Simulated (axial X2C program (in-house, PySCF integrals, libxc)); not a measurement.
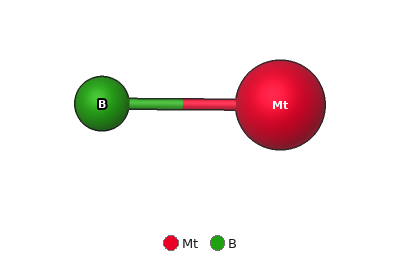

Fig. 1: The molecule at the reference distance of 1.883 Å.

**MtB⁺: relativistic diatomic calculation**

System: MtB⁺. The reference is closed-shell MtB; the roots are the vertical energies to take an electron from it, which leaves states of MtB⁺. The distance is the PBE0 minimum at charge 0.
Method: EOM-IP-CCSD, two-component X2C with atomic mean-field Coulomb and Gaunt terms, Mt dyall-cv3z, B dyall-v3z (cores contracted) (axial X2C program (in-house, PySCF integrals, libxc)).

The input:
```
{"zs": [109, 5], "q": 1, "bas": ["dyall-cv3z", "dyall-v3z"], "r0": 2.14, "eom": "ip", "rq": 0, "thr": -2.0, "nmax": 95, "grid": [1, 0.96, 1.045, 0.92, 1.09, 1.15]}
```

The line is the task of a batch: nuclear charges, charge, bases, a first guess of the distance and further settings. This report covers the levels named above. The log is that of the reference distance 1.883 Å.

The run was one of a batch that the task file lists, launched with:
```bash
python <driver script> task.json out
```

The program's output:
```
two-component X2C + atomic mean field  HF
basis functions 263  fitting functions 1206  grid points 5076
iter        total energy     max residual
   1     -43873.884968445     2.17e+00
   2     -43873.934047672     1.08e-02
   3     -43873.935113710     7.92e-03
   4     -43873.935505441     5.03e-03
   5     -43873.936052493     1.36e-03
   6     -43873.936219629     1.63e-03
   7     -43873.936354349     6.67e-04
   8     -43873.936411918     3.79e-04
   9     -43873.936430382     2.32e-04
  10     -43873.936436593     1.32e-04
  11     -43873.936438332     7.16e-05
  12     -43873.936439084     2.41e-05
  13     -43873.936439200     9.76e-06
  14     -43873.936439217     4.58e-06
  15     -43873.936439222     2.62e-06
  16     -43873.936439223     1.62e-06
converged
one-electron -59317.69095409  Coulomb 16018.17509762  exact exchange -671.12617734  xc functional 0.00000000  nuclear repulsion 153.16069036  atomic mean-field constant -56.45509577
correlated 12  virtual 308  natural virtual 94  E(MP2) -0.413529598  MP2 remainder -0.022424950
iter   CCSD correlation   residual
   1     -0.351910328   2.51e-01
   2     -0.370750907   1.25e-01
   3     -0.377175116   5.07e-02
   4     -0.377687758   2.15e-02
   5     -0.378065364   1.14e-02
   6     -0.378195676   5.82e-03
   7     -0.378201403   3.22e-03
   8     -0.378245958   1.58e-03
   9     -0.378235709   8.10e-04
  10     -0.378247639   3.41e-04
  11     -0.378237758   1.49e-04
  12     -0.378239142   7.35e-05
  13     -0.378238262   3.72e-05
  14     -0.378238046   2.04e-05
  15     -0.378238104   1.16e-05
  16     -0.378238095   6.76e-06
(T) -0.027191393094760003  T1 0.0474  D1 0.0961  max T2 0.110
EOM-IP-CCSD roots
2*Omega      energy/Eh   energy/eV  one-particle weight
    1       0.32325637      8.7963      0.925
    1       0.39460409     10.7377      0.910
    1       0.44614380     12.1402      0.889
    1       0.48052437     13.0757      0.007
    3       0.38690278     10.5282      0.931
    3       0.45696614     12.4347      0.915
    3       0.47627446     12.9601      0.008
    5       0.47853234     13.0215      0.000
```

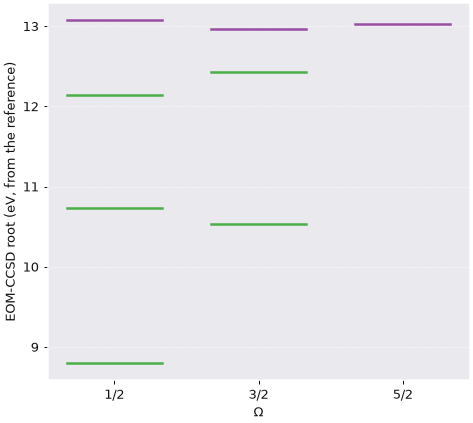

Fig. 2: EOM-CCSD roots by Ω at 1.88 Å; roots whose one-particle weight is under 0.8 have the second colour. The lowest has Ω = 1/2 and lies at 8.796 eV, with one-particle weight 0.93. 3 of the 8 roots are less well described at this level.

Summary:

- outcome: converged
- HF energy of the reference MtB: −43873.93644 hartree
- MP2 energy of the reference MtB: −43874.34997 hartree
- CCSD energy of the reference MtB (with the MP2 share of the virtual spinors left out of the coupled-cluster step): −43874.33710 hartree
- CCSD(T) energy of the reference MtB: −43874.36429 hartree
- T1 diagnostic (spinor form; for a closed shell √2 times the usual value): 0.047
- hardware: 1 thread of Arm Neoverse N1, 98 GiB of memory available, shared host
- wall time: 18 s
- peak memory: 0.82 GiB
